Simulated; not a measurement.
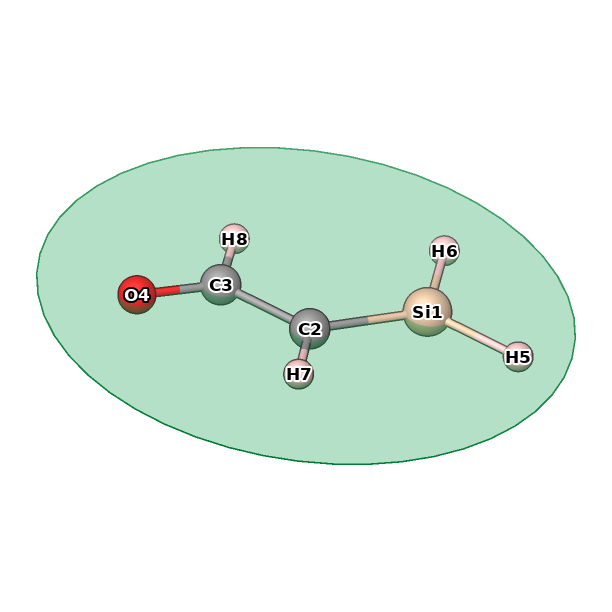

A disc through the centre of mass is drawn in. Depth is shown by fading: the farther an atom, the more it takes the colour of the background. The geometry was computed by an optimisation with PBE-D4/def2-SVP. No frequency run is at hand to confirm it as a minimum.

Q: Is the plane of the disc a mirror plane of the structure?

A: Yes. The reflection leaves Si1, C2, C3, O4, H5, H6, H7, H8 in place. The point group is Cs.

Timing: the run behind this (8 atoms in its input) took 30 s (wall time) on 2 threads of Arm Neoverse V2. The host was shared, and the program was a development build.
